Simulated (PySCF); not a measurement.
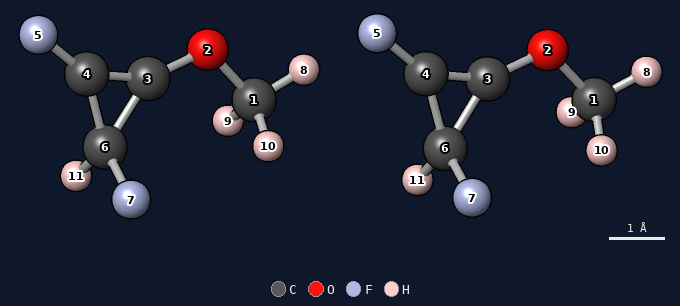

Two geometries of C$_{4}$H$_{4}$F$_{2}$O, drawn at one scale. One is the start of a relaxation, the other its converged end. A ball-and-stick model, seen at a tilt.

The calculation used PBE0-D3(BJ)/def2-SVP geometry optimisation, gas phase in PySCF. 

Which geometry has the lower energy?

Answer. The left one is the relaxed one. The start comes from GFN2-xTB. The largest move after the best rigid fit is that of H9, 0.20 Å. By element the largest moves are H 0.20 Å, F 0.10 Å, C 0.04 Å, O 0.01 Å. Near-neighbour distances that change, for instance: C4–C6 1.474 → 1.455 Å, C4–F5 1.323 → 1.307 Å, C3–C6 1.501 → 1.486 Å, C1–H10 1.092 → 1.102 Å. The energy falls by 2.95 kJ/mol in 9 geometry steps. The largest force component goes from 1.1 to 0.017 eV/Å. The forces were under the threshold at step 5 (counted from 0), but the run went on from there.

Time and hardware: the PBE0-D3(BJ)/def2-SVP geometry optimisation behind this (11 atoms in its input) took 46 s of wall time on one thread (processor not recorded).
